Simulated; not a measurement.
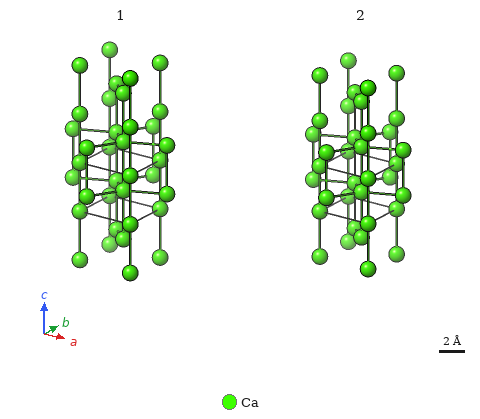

Two geometries of a crystal of Ca (built on the omega_191 type), drawn at one scale. One is the start of a relaxation, the other its converged end. The picture is a ball-and-stick view of the cell of the calculation, repeated 1 × 1 × 2 with one cell outlined, seen slightly off an axis.

Computed with DFT PBE, scalar-relativistic, plane waves, PAW. (plane-wave cutoff 420 eV; k-point mesh 9 × 9 × 12; occupations gaussian; smearing width 0.1 eV; no spin polarisation; cell and atoms relaxed; force threshold 0.01 eV/Å; at most 80 steps)

### Which of the two is the end point?

Structure 2 is the relaxed one. Case: omega type (P6/mmm, No. 191). No atom moves by more than 0.005 Å relative to the cell. The volume changes by −14.9 %, with a = b 6.578 → 6.293 Å (−4.3 %), c 4.033 → 3.752 Å (−7.0 %). Among the contacts that change: Ca–Ca 4.033 → 3.752 Å, Ca–Ca 3.798 → 3.633 Å. The space group stays P6/mmm (No. 191). After 3 accepted moves (4 points after the start) the energy has fallen by 56.4 meV per atom. All forces vanish by symmetry, so only the cell relaxes. Pressure: −2.07 GPa at the start and −0.03 GPa at the end. At 1 point the geometry stayed and the basis and grid were re-selected for the new cell (energy shift of 0.2 meV per atom at most each time). The run took of the order of 24 core-seconds on a shared host.
